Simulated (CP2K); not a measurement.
# GFN1-xTB run of CH5OPSi (SMILES O=C[SiH2]P)

Aim: the energy change on altering one bond length of CH5OPSi at GFN1-xTB, from 2 runs. 

The calculation is run with CP2K 2026.2.

2 further runs of the same task are left out: 2 set aside as unsound or not needed.

### 1 The molecule

The species is CH5OPSi (9 atoms), meant as a singlet with charge 0. SMILES: `O=C[SiH2]P`. Geometry: relaxed at GFN2-xTB. This is one conformer, not always the lowest.

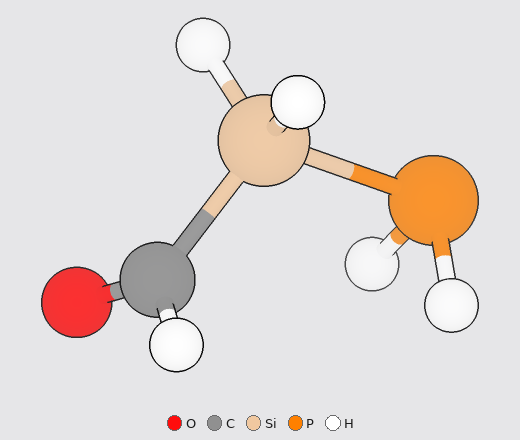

The structure, seen from a chosen angle (oxygen red, carbon grey, silicon light orange, phosphorus orange, hydrogen white).

### 2 Energy and forces at GFN1-xTB

Contents of calc.inp:

```
&GLOBAL
   PROJECT_NAME calc
   RUN_TYPE ENERGY_FORCE
   PRINT_LEVEL MEDIUM
&END GLOBAL

&FORCE_EVAL
   METHOD Quickstep
   &DFT
      CHARGE 0
      MULTIPLICITY 1
      &QS
         METHOD XTB
         EPS_DEFAULT 1.0E-10
         &XTB
            GFN_TYPE 1
            CHECK_ATOMIC_CHARGES F
         &END XTB
      &END QS
      &POISSON
         PERIODIC NONE
         POISSON_SOLVER ANALYTIC
      &END POISSON
      &SCF
         SCF_GUESS ATOMIC
         EPS_SCF 1.0E-07
         MAX_SCF 30
         &OT ON
            MINIMIZER DIIS
            PRECONDITIONER FULL_ALL
         &END OT
         &OUTER_SCF
            EPS_SCF 1.0E-07
            MAX_SCF 5
         &END OUTER_SCF
      &END SCF
      &PRINT
         &MOMENTS
            PERIODIC F
            REFERENCE COM
            MAX_MOMENT 1
         &END MOMENTS
         &MO_CUBES
            NLUMO 5
            NHOMO -1
            WRITE_CUBE F
         &END MO_CUBES
         &HIRSHFELD OFF
         &END HIRSHFELD
      &END PRINT
   &END DFT
   &SUBSYS
      &CELL
         ABC [angstrom] 19.6 19.7 20
         PERIODIC NONE
      &END CELL
      &COORD
         O      9.411390     9.595240     7.979705
         C      9.218340    10.336390     8.907855
         Si    10.282070    10.338830    10.509535
         P      9.258950     9.028310    12.020295
         H      8.344850    11.026050     8.879745
         H     10.315030    11.710430    11.021325
         H     11.603110     9.792810    10.216585
         H      9.002590     7.989570    11.138085
         H      7.996890     9.575510    11.836755
      &END COORD
   &END SUBSYS
   &PRINT
      &FORCES ON
      &END FORCES
   &END PRINT
&END FORCE_EVAL
```

Launch:

```sh
$ OMP_NUM_THREADS=1 cp2k.psmp calc.inp > calc.out
```

What it wrote:

```text
CP2K| version string:                                       CP2K version 2026.2
[...]
 GLOBAL| Method name                                                        CP2K
[...]
 GLOBAL| Run type                                                   ENERGY_FORCE
[...]
                             - Atoms:                                          9
[...]
                             - Spherical basis functions:                     36
[...]
 Number of electrons:                                                         24
[...]
     1 OT DIIS     0.15E+00    0.0     0.14442393       -13.7735363882 -1.38E+01
[...]
    25 OT DIIS     0.15E+00    0.0     0.00000010       -13.9559390899 -8.17E-14
  *** SCF run converged in    25 steps ***
[...]
 TB_DIPOLE| Moment [Debye]         -0.61366130       0.84465271       3.14967671
 TB_DIPOLE| Derivative [a.u.]       0.00000000       0.00000000       0.00000000
[...]
 ENERGY| Total FORCE_EVAL ( QS ) energy [hartree]            -13.955939089865648
 FORCES| Atomic forces [hartree/bohr]
 FORCES|   Atom     x               y               z               |f|
 FORCES|      1  3.86915525E-03 -1.87738875E-02 -1.95240830E-02   2.73609033E-02
 FORCES|      2  4.99768572E-03  2.04903170E-02  2.06484062E-02   2.95158708E-02
 FORCES|      3 -7.46807032E-03 -1.12636043E-02  8.69860587E-03   1.60719196E-02
 FORCES|      4  8.07848597E-03  6.54982811E-03 -3.13421765E-03   1.08621132E-02
 FORCES|      5 -8.70141962E-03  2.37260286E-03 -3.26932068E-03   9.59335215E-03
 FORCES|      6  3.28899798E-03 -1.62969823E-03 -1.41167151E-03   3.93271414E-03
 FORCES|      7 -5.47789403E-04  3.62787936E-03 -3.50861763E-04   3.68574088E-03
 FORCES|      8  1.27581471E-04 -3.27458410E-03 -2.15900118E-03   3.92434252E-03
 FORCES|      9 -3.64462705E-03  1.90114690E-03  5.02143707E-04   4.14123341E-03
 FORCES| Sum    -2.38524478E-17 -1.19695920E-16  6.88143119E-16
 FORCES| Total atomic force                                       6.98882683E-16
[...]
```

Run time: 1 s. Hardware: 1 thread of Intel Xeon 6975P-C (Granite Rapids), shared host; peak memory 0.19 GiB.

### 3 The distorted shape at the same level

Contents of run.inp:

```
&FORCE_EVAL
  METHOD Quickstep
  &DFT
    CHARGE 0
    MULTIPLICITY 1
    &QS
      METHOD XTB
      EPS_DEFAULT 1.0E-10
      &XTB
        GFN_TYPE 1
        CHECK_ATOMIC_CHARGES F
      &END
    &END
    &POISSON
      PERIODIC NONE
      POISSON_SOLVER ANALYTIC
    &END
    &SCF
      SCF_GUESS ATOMIC
      EPS_SCF 1.0E-07
      MAX_SCF 30
      &OT ON
        MINIMIZER DIIS
        PRECONDITIONER FULL_ALL
      &END
      &OUTER_SCF
        EPS_SCF 1.0E-07
        MAX_SCF 5
      &END
    &END
    &PRINT
      &MOMENTS
        PERIODIC F
        REFERENCE COM
        MAX_MOMENT 1
      &END
      &MO_CUBES
        NLUMO 5
        NHOMO -1
        WRITE_CUBE F
      &END
      &HIRSHFELD OFF
      &END
    &END
  &END
  ! structure
  &SUBSYS
    ! box in angstrom
    &CELL
      ABC [angstrom] 19.6 19.7 20.1
      PERIODIC NONE
    &END
    &COORD
      O      9.430699     9.521111     7.983288
      C      9.218340    10.336390     9.004272
      Si    10.282070    10.338830    10.605952
      P      9.258950     9.028310    12.116712
      H      8.344850    11.026050     8.976162
      H     10.315030    11.710430    11.117742
      H     11.603110     9.792810    10.313002
      H      9.002590     7.989570    11.234502
      H      7.996890     9.575510    11.933172
    &END
  &END
  &PRINT
    &FORCES ON
    &END
  &END
&END

&GLOBAL
  PROJECT_NAME run
  RUN_TYPE ENERGY_FORCE
  PRINT_LEVEL MEDIUM
&END
```

Launch:

```sh
$ OMP_NUM_THREADS=1 cp2k.psmp -i run.inp -o run.out
```

What it wrote:

```text
CP2K| version string:                                       CP2K version 2026.2
[...]
 GLOBAL| Method name                                                        CP2K
[...]
 GLOBAL| Run type                                                   ENERGY_FORCE
[...]
                             - Atoms:                                          9
[...]
                             - Spherical basis functions:                     36
[...]
 Number of electrons:                                                         24
[...]
     1 OT DIIS     0.15E+00    0.0     0.15152393       -13.7066851709 -1.37E+01
[...]
    25 OT DIIS     0.15E+00    0.0     0.00000008       -13.9442579284 -5.60E-13
  *** SCF run converged in    25 steps ***
[...]
 TB_DIPOLE| Moment [Debye]         -0.65502615       1.08633085       3.81506654
 TB_DIPOLE| Derivative [a.u.]       0.00000000       0.00000000       0.00000000
[...]
 ENERGY| Total FORCE_EVAL ( QS ) energy [hartree]            -13.944257928365793
 FORCES| Atomic forces [hartree/bohr]
 FORCES|   Atom     x               y               z               |f|
 FORCES|      1 -1.94863796E-02  6.71710380E-02  8.71269826E-02   1.11726355E-01
 FORCES|      2  2.50398109E-02 -5.51709033E-02 -7.26393557E-02   9.45901511E-02
 FORCES|      3 -8.73136261E-03 -1.30278679E-02  2.00985382E-03   1.58114372E-02
 FORCES|      4  7.25434656E-03  6.75124262E-03 -4.85539954E-03   1.10353852E-02
 FORCES|      5 -2.11386631E-03 -5.87832015E-03 -7.69363763E-03   9.91035512E-03
 FORCES|      6  2.53282911E-03 -1.82180058E-03 -2.62811628E-03   4.07935974E-03
 FORCES|      7 -9.21700064E-04  3.73409028E-03 -5.61129229E-04   3.88687885E-03
 FORCES|      8  8.44040647E-05 -3.36463030E-03 -1.69112134E-03   3.76666331E-03
 FORCES|      9 -3.65808207E-03  1.60715126E-03  9.31923232E-04   4.10280154E-03
 FORCES| Sum     6.24500451E-17 -5.98479599E-17 -5.48823140E-16
 FORCES| Total atomic force                                       5.55597539E-16
[...]
```

Wall time 1.1 s (1 thread of Intel Xeon 6975P-C (Granite Rapids), shared host); peak memory 0.2 GiB.

### 4 Outcome

At GFN1-xTB:

```
                                                         quantity         value
                                        first shape: total energy  -13.95594 Eh
           first shape: dipole moment (from atomic charges alone)        3.32 D
                                         first shape: HOMO energy     -10.97 eV
                                   first shape: dispersion energy  -8.52 kJ/mol
                            first shape: largest force on an atom    1.518 eV/Å
                                    distorted shape: total energy  -13.94426 Eh
       distorted shape: dipole moment (from atomic charges alone)        4.02 D
                                     distorted shape: HOMO energy     -11.28 eV
                               distorted shape: dispersion energy  -8.48 kJ/mol
                        distorted shape: largest force on an atom    5.745 eV/Å
energy change with the O1–C2 bond stretched from 1.203 to 1.324 Å      0.318 eV
```

In words: With the O1–C2 bond stretched from 1.203 to 1.324 Å the energy rises by 0.32 eV (7.3 kcal/mol). The first shape isn't relaxed at this level, so the change isn't measured from a minimum. The largest force (first shape) is 1.52 eV/Å: the shape isn't a stationary point for this species at this level. The dipole (first shape) comes from point charges on the atoms alone, without atomic dipoles, so it is partial. The dipole (distorted shape) comes from point charges on the atoms alone, without atomic dipoles, so it is partial.
